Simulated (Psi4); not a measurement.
**Geometry relaxation, with input and output: C$_{3}$HP (part 1 of 4)**

The run: geometry relaxation of C$_{3}$HP, SMILES C#CC#P. Method and program: B3LYP/def2-TZVP, RKS (Psi4 1.11).

The geometry comes from this level: GFN2-xTB.

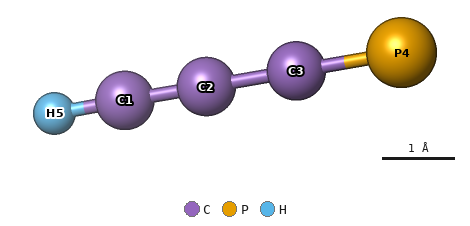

Fig. 1: The input geometry (ball-and-stick view, seen at a tilt; atoms are numbered from 1 in the order of the input).

## Input (input.inp)
```
memory 1.6 GB

molecule system {
  0 1
  C      0.33642794     2.07238705    -1.50318265
  C      0.04013778     0.23457170    -0.16899821
  C     -0.29251071    -1.79278317     1.31109199
  P     -0.67096616    -4.15970294     3.04259134
  H      0.58693004     3.64554626    -2.68148358
  units bohr
}

set {
  basis        def2-TZVP
  reference    rks
  geom_maxiter 60
}

e_tot, wfn = optimize("b3lyp", return_wfn=True)
```

Hardware: 1 thread of Intel Xeon @ 2.90GHz (Ice Lake), 192 GiB of memory available, shared host.

Run as:
```bash
psi4 -n 1 input.inp input.out
```

## Log
```
Psi4 1.11 release

gradient() will perform analytic gradient computation.

   => Loading Basis Set <=

    Name: DEF2-TZVP
    Role: ORBITAL
    Keyword: BASIS

         ---------------------------------------------------------
                                   SCF
                              RKS Reference
                        1 Threads,   1525 MiB Core
         ---------------------------------------------------------

  ==> Geometry <==

    Molecular point group: c1
    Full point group: C1

    Geometry (in Bohr), charge = 0, multiplicity = 1:

       Center              X                  Y                   Z               Mass
    ------------   -----------------  -----------------  -----------------  -----------------
         C            0.618594980815     3.822823812488    -2.785955987858    12.000000000000
         C            0.322304820815     1.985008462488    -1.451771547858    12.000000000000
         C           -0.010343669185    -0.042346407512     0.028318652142    12.000000000000
         P           -0.388799119185    -2.409266177512     1.759818002142    30.973761998420
         H            0.869097080815     5.395983022488    -3.964256917858     1.007825032230

  Running in c1 symmetry.

  Rotational constants: A =  63352.65606  B =      0.08941  C =      0.08941 [cm^-1]
  Rotational constants: A = 1899264848.09516  B =   2680.47687  C =   2680.47422 [MHz]
  Nuclear repulsion =  102.654797569829100

  Charge       = 0
  Multiplicity = 1
  Electrons    = 34
  Nalpha       = 17
  Nbeta        = 17

  ==> Algorithm <==

  SCF Algorithm Type is DF.
  DIIS enabled.
  MOM disabled.
  Fractional occupation disabled.
  Guess Type is SAD.
  Energy threshold   = 1.00e-08
  Density threshold  = 1.00e-08
  Integral threshold = 1.00e-12

  ==> Primary Basis <==

  Basis Set: DEF2-TZVP
    Blend: DEF2-TZVP
    Number of shells: 50
    Number of basis functions: 136
    Number of Cartesian functions: 156
    Spherical Harmonics?: true
    Max angular momentum: 3

  ==> DFT Potential <==

   => LibXC <=

    Version 7.1.2

   => Composite Functional: B3LYP <=

    B3LYP Hyb-GGA Exchange-Correlation Functional

    Deriv               =              1
    GGA                 =           TRUE
    Meta                =          FALSE

    Exchange Hybrid     =           TRUE
    MP2 Hybrid          =          FALSE

   => Exchange Functionals <=

    0.0800   Slater exchange
    0.7200         Becke 88

   => Exact (HF) Exchange <=

    0.2000               HF

   => Correlation Functionals <=

    0.1900   Vosko, Wilk & Nusair (VWN5_RPA)
    0.8100   Lee, Yang & Parr

   => LibXC Density Thresholds  <==

    XC_HYB_GGA_XC_B3LYP:  1.00E-15

   => Molecular Quadrature <=

    Radial Scheme          =       TREUTLER
    Pruning Scheme         =           NONE
    Nuclear Scheme         =       TREUTLER

    Blocking Scheme        =         OCTREE
    BS radius alpha        =              1
    Pruning alpha          =              1
    Radial Points          =             75
    Spherical Points       =            302
    Total Points           =         107562
    Total Blocks           =            863
    Max Points             =            256
    Max Functions          =            130
    Weights Tolerance      =       1.00E-15

   => Loading Basis Set <=

    Name: (DEF2-TZVP AUX)
    Role: JKFIT
    Keyword: DF_BASIS_SCF

  ==> Integral Setup <==

  DFHelper Memory: AOs need 0.055 GiB; user supplied 0.779 GiB.
  SCF_SUBTYPE=INCORE selected. In-core MEM_DF algorithm will be used.
  Using in-core AOs.

  ==> MemDFJK: Density-Fitted J/K Matrices <==

    J tasked:                   Yes
    K tasked:                   Yes
    wK tasked:                   No
    Memory [MiB]:               797
    Algorithm:                 Core
    Schwarz Cutoff:           1E-12
    Mask sparsity (%):       2.8763
    Fitting Condition:        1E-10

   => Auxiliary Basis Set <=

  Basis Set: (DEF2-TZVP AUX)
    Blend: DEF2-UNIVERSAL-JKFIT
    Number of shells: 119
    Number of basis functions: 371
    Number of Cartesian functions: 442
    Spherical Harmonics?: true
    Max angular momentum: 4

  Cached 100.0% of DFT collocation blocks in 0.339 [GiB].

  Minimum eigenvalue in the overlap matrix is 1.2197756069E-05.
  Reciprocal condition number of the overlap matrix is 1.8961202143E-06.
    Using symmetric orthogonalization.

  ==> Pre-Iterations <==

  SCF Guess: Superposition of Atomic Densities via on-the-fly atomic UHF (no occupation information).

   -------------------------
    Irrep   Nso     Nmo
   -------------------------
     A        136     136
   -------------------------
    Total     136     136
   -------------------------

  ==> Iterations <==

                           Total Energy        Delta E     RMS |[F,P]|

   @DF-RKS iter SAD:  -455.53042793918149   -4.55530e+02   0.00000e+00
   @DF-RKS iter   1:  -455.59599956207973   -6.55716e-02   7.70622e-03 DIIS/ADIIS
   @DF-RKS iter   2:  -453.27889824846488    2.31710e+00   1.46826e-02 DIIS/ADIIS
   @DF-RKS iter   3:  -456.17573731737792   -2.89684e+00   2.23687e-03 DIIS/ADIIS
   @DF-RKS iter   4:  -456.09072379531250    8.50135e-02   3.27298e-03 DIIS/ADIIS
   @DF-RKS iter   5:  -456.22501794085349   -1.34294e-01   7.92396e-04 DIIS/ADIIS
   @DF-RKS iter   6:  -456.23094530113099   -5.92736e-03   1.88498e-04 DIIS/ADIIS
   @DF-RKS iter   7:  -456.23132027822169   -3.74977e-04   4.90952e-05 DIIS
   @DF-RKS iter   8:  -456.23133602713403   -1.57489e-05   2.75360e-05 DIIS
   @DF-RKS iter   9:  -456.23134430099316   -8.27386e-06   1.63170e-06 DIIS
   @DF-RKS iter  10:  -456.23134432597976   -2.49866e-08   4.53684e-07 DIIS
   @DF-RKS iter  11:  -456.23134432816335   -2.18358e-09   9.39395e-08 DIIS
   @DF-RKS iter  12:  -456.23134432829471   -1.31365e-10   1.31878e-08 DIIS
   @DF-RKS iter  13:  -456.23134432829664   -1.93268e-12   1.20064e-09 DIIS
  Energy and wave function converged.

  ==> Post-Iterations <==

   Electrons on quadrature grid:
      Ntotal   =   33.9999995967 ; deviation = -4.033e-07

    Orbital Energies [Eh]
    ---------------------

    Doubly Occupied:

       1A    -77.073886     2A    -10.223641     3A    -10.210105
       4A    -10.206570     5A     -6.560679     6A     -4.721187
       7A     -4.721186     8A     -4.718270     9A     -0.810209
      10A     -0.727055    11A     -0.624114    12A     -0.545354
      13A     -0.376707    14A     -0.365162    15A     -0.365161
      16A     -0.263525    17A     -0.263522

    Virtual:

      18A     -0.089569    19A     -0.089560    20A      0.060608
      21A      0.073164    22A      0.074007    23A      0.074032
      24A      0.089692    25A      0.132010    26A      0.196958
      27A      0.196961    28A      0.205935    29A      0.242953
      30A      0.254976    31A      0.254981    32A      0.275344
      33A      0.275344    34A      0.299737    35A      0.299826
      36A      0.361902    37A      0.394390    38A      0.394415
      39A      0.477648    40A      0.478459    41A      0.488096
      42A      0.521017    43A      0.547191    44A      0.547192
      45A      0.551068    46A      0.638477    47A      0.711079
      48A      0.711079    49A      0.729791    50A      0.782380
      51A      0.847165    52A      0.847258    53A      0.972176
      54A      0.981818    55A      0.988706    56A      0.988707
      57A      1.076996    58A      1.077249    59A      1.207532
      60A      1.207533    61A      1.281886    62A      1.282097
      63A      1.312280    64A      1.329053    65A      1.336884
      66A      1.336884    67A      1.391552    68A      1.391556
      69A      1.468728    70A      1.468733    71A      1.483546
      72A      1.488945    73A      1.488945    74A      1.525327
      75A      1.525331    76A      1.570419    77A      1.570789
      78A      1.647431    79A      1.740905    80A      1.785102
      81A      1.785250    82A      1.828393    83A      1.974588
      84A      2.065527    85A      2.153609    86A      2.153707
      87A      2.434520    88A      2.434631    89A      2.456276
      90A      2.456276    91A      2.462609    92A      2.462617
      93A      2.523266    94A      2.632548    95A      2.679983
      96A      2.679983    97A      2.762438    98A      2.769327
      99A      2.769327   100A      2.902094   101A      2.902358
     102A      2.937441   103A      2.937783   104A      2.953721
     105A      2.953731   106A      2.972628   107A      2.972628
     108A      3.041745   109A      3.100325   110A      3.100325
     111A      3.155870   112A      3.205741   113A      3.205742
     114A      3.449363   115A      3.449721   116A      3.520296
     117A      3.571786   118A      3.571826   119A      3.804564
     120A      3.941662   121A      3.941662   122A      4.308770
     123A      4.547124   124A      4.547171   125A      4.821112
     126A      4.938314   127A      4.938699   128A      5.202981
     129A      5.575233   130A      7.240446   131A      7.240460
     132A      7.938354   133A     15.393668   134A     22.503774
     135A     22.941501   136A     23.768632

    Final Occupation by Irrep:
              A
    DOCC [    17 ]
    NA   [    17 ]
    NB   [    17 ]

  @DF-RKS Final Energy:  -456.23134432829664

   => Energetics <=

    Nuclear Repulsion Energy =            102.6547975698290998
    One-Electron Energy =                -829.2447266514329840
    Two-Electron Energy =                 302.4821195451128801
    DFT Exchange-Correlation Energy =     -32.1235347918056036
    Empirical Dispersion Energy =           0.0000000000000000
    VV10 Nonlocal Energy =                  0.0000000000000000
    Total Energy =                       -456.2313443282966432

Computation Completed

Properties will be evaluated at   0.000000,   0.000000,   0.000000 [a0]

Properties computed using the SCF density matrix

 Multipole Moments:

 ------------------------------------------------------------------------------------
     Multipole            Electronic (a.u.)      Nuclear  (a.u.)        Total (a.u.)
 ------------------------------------------------------------------------------------

 L = 1.  Multiply by 2.5417464519 to convert [e a0] to [Debye]
 Dipole X            :         -0.5769153            0.6204471            0.0435318
 Dipole Y            :         -3.5815353            3.8499056            0.2683703
 Dipole Z            :          2.6217658           -2.8234402           -0.2016744
 Magnitude           :                                                    0.3385117

 ------------------------------------------------------------------------------------

	total time  =          7 seconds =       0.12 minutes

         ------------------------------------------------------------
                                   SCF GRAD
         ------------------------------------------------------------

  ==> Geometry <==

    Molecular point group: c1
    Full point group: C1

    Geometry (in Bohr), charge = 0, multiplicity = 1:

       Center              X                  Y                   Z               Mass
    ------------   -----------------  -----------------  -----------------  -----------------
         C            0.618594980815     3.822823812488    -2.785955987858    12.000000000000
         C            0.322304820815     1.985008462488    -1.451771547858    12.000000000000
         C           -0.010343669185    -0.042346407512     0.028318652142    12.000000000000
         P           -0.388799119185    -2.409266177512     1.759818002142    30.973761998420
         H            0.869097080815     5.395983022488    -3.964256917858     1.007825032230

  Nuclear repulsion =  102.654797569829100

  ==> Basis Set <==

  Basis Set: DEF2-TZVP
    Blend: DEF2-TZVP
    Number of shells: 50
    Number of basis functions: 136
    Number of Cartesian functions: 156
    Spherical Harmonics?: true
    Max angular momentum: 3

  ==> DFJKGrad: Density-Fitted SCF Gradients <==

    Gradient:                    1
    J tasked:                  Yes
    K tasked:                  Yes
    wK tasked:                  No
    Integrals threads:           1
    Memory [MiB]:             1144
    Schwarz Cutoff:          1E-12
    Fitting Condition:       1E-10

   => Auxiliary Basis Set <=

  Basis Set: (DEF2-TZVP AUX)
    Blend: DEF2-UNIVERSAL-JKFIT
    Number of shells: 119
    Number of basis functions: 371
    Number of Cartesian functions: 442
    Spherical Harmonics?: true
    Max angular momentum: 4

   => Molecular Quadrature <=

    Radial Scheme          =       TREUTLER
    Pruning Scheme         =           NONE
    Nuclear Scheme         =       TREUTLER

    Blocking Scheme        =         OCTREE
    BS radius alpha        =              1
    Pruning alpha          =              1
    Radial Points          =             75
    Spherical Points       =            302
    Total Points           =         107562
    Total Blocks           =            863
    Max Points             =            256
    Max Functions          =            130
    Weights Tolerance      =       1.00E-15

  -Total Gradient:
     Atom            X                  Y                   Z
    ------   -----------------  -----------------  -----------------
       1        0.001563921579     0.009676415826    -0.006427648703
       2       -0.001662475042    -0.011722178795     0.008281248065
       3        0.003509842970     0.023603399791    -0.017387231710
       4       -0.001872108936    -0.012329812874     0.009072378812
       5       -0.001540202445    -0.009236431207     0.006467737173

	total time  =          2 seconds =       0.03 minutes

    			-----------------------------------------

    			 OPTKING 3.0: for geometry optimizations

    			        with contributions from

    			-----------------------------------------

	                            ===> Fragment 1 <==

	 Z (Atomic Numbers)          Masses                          Geom
	       6.000000            12.000000          0.61859498  3.82282381 -2.78595599
	       6.000000            12.000000          0.32230482  1.98500846 -1.45177155
	       6.000000            12.000000         -0.01034367 -0.04234641  0.02831865
	      15.000000            30.973762         -0.38879912 -2.40926618  1.75981800
	       1.000000             1.007825          0.86909708  5.39598302 -3.96425692

	 - Coordinate -           - BOHR/RAD -       - ANG/DEG -
	 R(1,2)           =         2.290284           1.211966
	 R(1,5)           =         1.981407           1.048516
	 R(2,3)           =         2.532092           1.339925
	 R(3,4)           =         2.956963           1.564757
	 L(1,2,3)         =         3.138255         179.808776
	 l(1,2,3)         =         3.141593         180.000000
	 L(2,1,5)         =         3.126497         179.135071
	 l(2,1,5)         =         3.141593         180.000000
	 L(2,3,4)         =         3.138047         179.796849
	 l(2,3,4)         =         3.141593         180.000000

	        --- Internal Coordinate Step in ANG or DEG, aJ/ANG or AJ/DEG ---
	-------------------------------------------------------------------------------
	           Coordinate      Previous         Force          Change          New
	           ----------      --------        ------          ------        ------
	               R(1,2)       1.21197       -0.00278       -0.00018       1.21179
	               R(1,5)       1.04852        0.09369        0.01497       1.06349
	               R(2,3)       1.33993        0.11622        0.01302       1.35295
	               R(3,4)       1.56476       -0.12704       -0.01388       1.55088
	             L(1,2,3)     179.80878        0.00001        0.02546     179.83423
	             l(1,2,3)     180.00000       -0.00002       -0.05153     179.94847
	             L(2,1,5)     179.13507        0.00006        0.26333     179.39841
	             l(2,1,5)     180.00000       -0.00000       -0.02099     179.97901
	             L(2,3,4)     179.79685        0.00002        0.07418     179.87103
	             l(2,3,4)     180.00000       -0.00000       -0.00887     179.99113
	-------------------------------------------------------------------------------

	                                 ==> Convergence Check <==

	Measures of convergence in internal coordinates in au.

	Criteria marked as inactive (o), active & met (*), and active & unmet ( ).

	----------------------------------------------------------------------------------------------~
	   Step    Total Energy     Delta E     Max Force     RMS Force      Max Disp      RMS Disp   ~
	----------------------------------------------------------------------------------------------~
	  Convergence Criteria     1.00e-06 *    3.00e-04 *             o    1.20e-03 *             o~
	----------------------------------------------------------------------------------------------~
	     1    -456.23134433   -4.56e+02      1.54e-02      7.53e-03 o    2.83e-02      1.46e-02 o  ~
	----------------------------------------------------------------------------------------------

Next Geometry in Ang
	Fragment 1 (Ang)

	    C   0.3266372963   2.0213871552  -1.4754058214
	    C   0.1697976790   1.0494950319  -0.7688275391
	    C  -0.0067031156  -0.0331952884   0.0230638566
	    P  -0.2056281247  -1.2742181600   0.9316427640
	    H   0.4624880992   2.8679974800  -2.1045353482

    Structure for next step:
    Molecular point group: c1
    Full point group: C1

    Geometry (in Bohr), charge = 0, multiplicity = 1:

    C            0.617982973999     3.823333022614    -2.790376869584
    C            0.321599051572     1.986723086122    -1.455137429719
    C           -0.011939111156    -0.059265097864     0.041320429173
    P           -0.387852897696    -2.404458440626     1.758285727441
    H            0.874703785340     5.423194671487    -3.979259372565

gradient() will perform analytic gradient computation.

  ==> Geometry <==

    Molecular point group: c1
    Full point group: C1

    Geometry (in Bohr), charge = 0, multiplicity = 1:
```

The Psi4 run behind this (5 atoms in its input) needed 31 s on one thread of Intel Xeon Platinum 8375C (Ice Lake). The machine was shared with other jobs.
